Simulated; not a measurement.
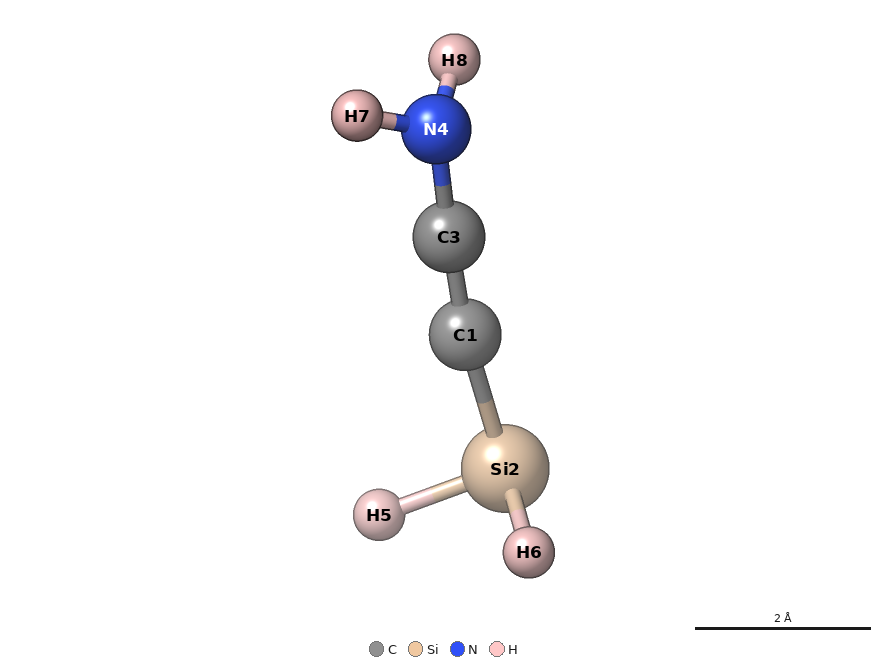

Orthographic view. Distant atoms are faded towards the background colour. The species has charge −1 and is a spin singlet. The computed structure is the end point of a PBE-D4/def2-SVPD optimisation. No frequency run is at hand to confirm it as a minimum.

List all interatomic distances (Å) as a matrix.

| atom | C1 | Si2 | C3 | N4 | H5 | H6 | H7 | H8 |
| --- | --- | --- | --- | --- | --- | --- | --- | --- |
| C1 | 0.00 |  |  |  |  |  |  |  |
| Si2 | 1.88 | 0.00 |  |  |  |  |  |  |
| C3 | 1.25 | 3.12 | 0.00 |  |  |  |  |  |
| N4 | 2.62 | 4.48 | 1.37 | 0.00 |  |  |  |  |
| H5 | 2.60 | 1.56 | 3.72 | 5.04 | 0.00 |  |  |  |
| H6 | 2.60 | 1.56 | 3.74 | 5.04 | 2.28 | 0.00 |  |  |
| H7 | 3.20 | 5.07 | 2.03 | 1.03 | 5.36 | 5.54 | 0.00 |  |
| H8 | 3.19 | 4.94 | 2.03 | 1.03 | 5.55 | 5.71 | 1.67 | 0.00 |

Timing: a run of the calculation behind this (8 atoms in its input) took 36 s (wall time) on 2 threads of Arm Neoverse V2. The host was shared, so the time is rough. The program was a development build.
